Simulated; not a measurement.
CH₄BCl₂OSi (SMILES [O]C[SiH2]B(Cl)Cl) (doublet)

Input

```
crystal:
  periodic: [false, false, false]
  atoms:
    - { symbol: O, position_ang: [-1.775, -0.2161, -1.1815] }
    - { symbol: C, position_ang: [-1.4404, 0.3303, 0.0565] }
    - { symbol: Si, position_ang: [0.1681, -0.408, 0.6521] }
    - { symbol: B, position_ang: [1.5882, 0.0236, -0.5971] }
    - { symbol: Cl, position_ang: [2.5018, -1.3269, -1.455] }
    - { symbol: Cl, position_ang: [2.0, 1.7847, -0.949] }
    - { symbol: H, position_ang: [-2.2424, 0.1042, 0.7887] }
    - { symbol: H, position_ang: [-1.3292, 1.4298, -0.0418] }
    - { symbol: H, position_ang: [0.0292, -1.8682, 0.7542] }
    - { symbol: H, position_ang: [0.4995, 0.1466, 1.9727] }
basis:
  gaussian:
    orbitals: def2-SVP
hamiltonian:
  xc:
    name: B2GP-PLYP
magnetization:
  spin_polarized: true
  initial_magnetization: 1.0
output:
  orbitals: {}
```

Command:

```sh
python run_energy.py
```

The fields and orbitals are those of the mean-field reference, not of the correlated method.

These are results of SCF B2GP-PLYP, Gaussian basis, not measurements.

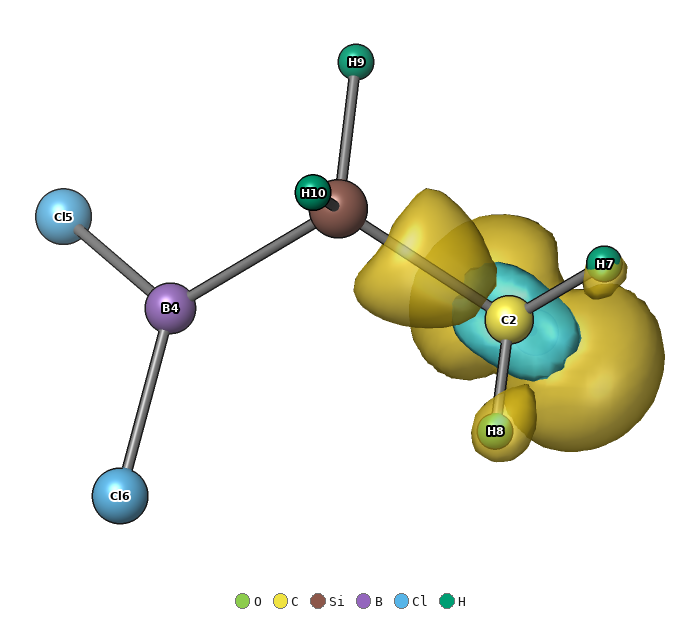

Figure 1. Isosurfaces of the spin density (α minus β) at +0.03 (yellow) and −0.03 e/Å³ (cyan), seen at a tilt.

Question: Where is the unpaired spin?

Answer: The unpaired spin (1 electron) lies mostly on O1 (about 0.9), in electrons by Hirshfeld's partition.

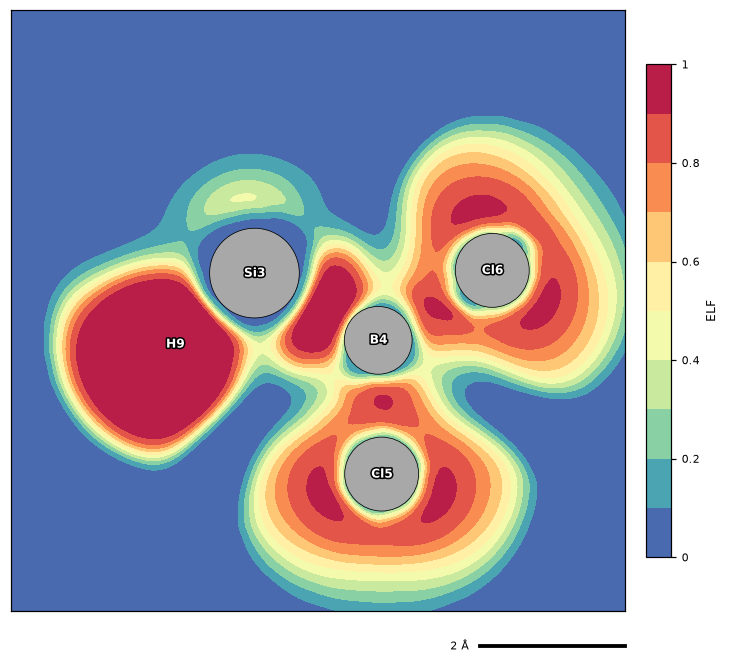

Figure 2. ELF on the plane of atoms Cl5, B4 and Cl6. Grey discs cover the atomic cores.

Question: Interpret the plot.

Answer: Atoms in the plane: Si, B, Cl and H. B–Cl (1.84 Å): the ELF peaks at about 0.90 between the atoms (a polar covalent bond). Si–B (1.94 Å): the ELF peaks at about 1 between the atoms; localised, covalent bonding. Si–H (1.47 Å): the ELF climbs to about 1 towards the hydrogen, as it does in any bond to H. The ELF also peaks beside Cl5 and Cl6, away from the bonds: non-bonding electrons, paired or unpaired.

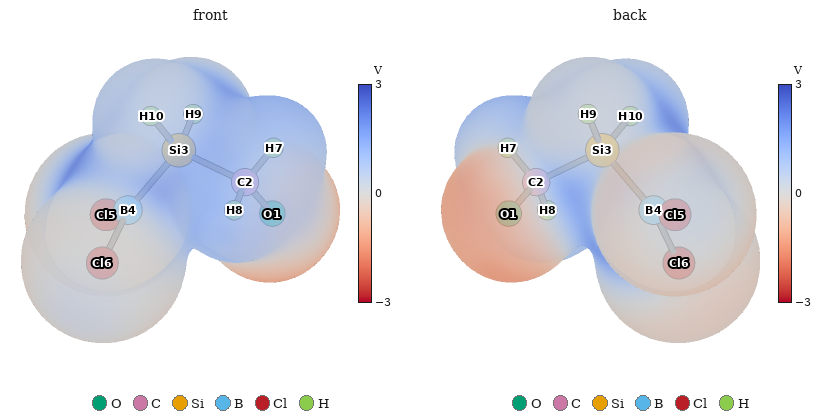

Figure 3. The molecular electrostatic potential painted on the density surface at 0.002 e/bohr³, seen from the front and from behind; the colour scale runs from red (negative) to blue (positive).

Question: Where is the surface potential most negative and most positive?

Answer: The most negative region (about −1.4 V) lies over O1, the most positive (about +2.0 V) over Si3 and B4. Cl5 shows a σ-hole: about +0.2 V at the tip opposite its bond, against about −0.2 V on its flanks. Cl6 shows a σ-hole: about +0.3 V at the tip opposite its bond, against about −0.1 V on its flanks. O1 is a likely acceptor of a hydrogen bond.

Timing: the run behind this (10 atoms in its input) took 39 s of wall time on one thread of Arm Neoverse V1. The host was shared, and the program was a development build.
